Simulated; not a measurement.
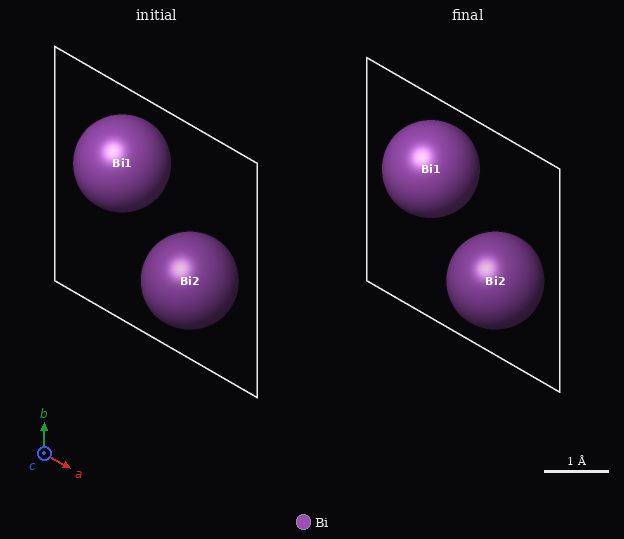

The structure of a crystal of Bi (built on the hcp type) (coarse preliminary run) before (left) and after (right) a relaxation, at one scale.

Style: spheres-only. Shown: the cell of the calculation, along the c axis.

Method: DFT PBE, scalar-relativistic, plane waves, PAW.

Input file:
```yaml
crystal:
  lattice:
    - [3.6848437729, 0.0, 0.0]
    - [-1.8424218865, 3.1911683163, 0.0]
    - [0.0, 0.0, 6.0185781624]
  atoms:
    - { symbol: Bi, position: [0.3333333333, 0.6666666667, 0.75] }
    - { symbol: Bi, position: [0.6666666667, 0.3333333333, 0.25] }
basis:
  ecutwfc: 420
  ecutrho_ratio: 4
kpoints:
  mp_grid: { grid: [6, 6, 4] }
hamiltonian:
  xc: pbe
scf:
  occupations: { method: gaussian, width: 0.05 }
output:
  forces: true
  stress: true
  eigenvalues: true
relax:
  f_tol: 0.03
  max_steps: 60
  cell: { stress_tol: 0.6 }
```

Q: Summarise the run.

A: No atom moves by more than 0.005 Å relative to the cell. The volume changes by −11.3 %, with a = b 3.685 → 3.509 Å (−4.8 %), c 6.019 → 5.883 Å (−2.3 %). Among the contacts that change: Bi1–Bi1 3.685 → 3.509 Å, Bi1–Bi2 3.685 → 3.572 Å. The space group stays P6_3/mmc (No. 194). Over 2 accepted moves (3 points after the start) the energy falls by 72.7 meV per atom. All forces vanish by symmetry, so only the cell relaxes. Pressure: −4.95 GPa at the start and −0.11 GPa at the end. At 1 point the geometry stayed and the basis and grid were re-selected for the new cell (energy shift of 0.8 meV per atom at most each time).

The PBE cell relaxation behind this (2 atoms in its input) needed 2.7 s of wall time on 2 threads (processor not recorded). The program was a development build.
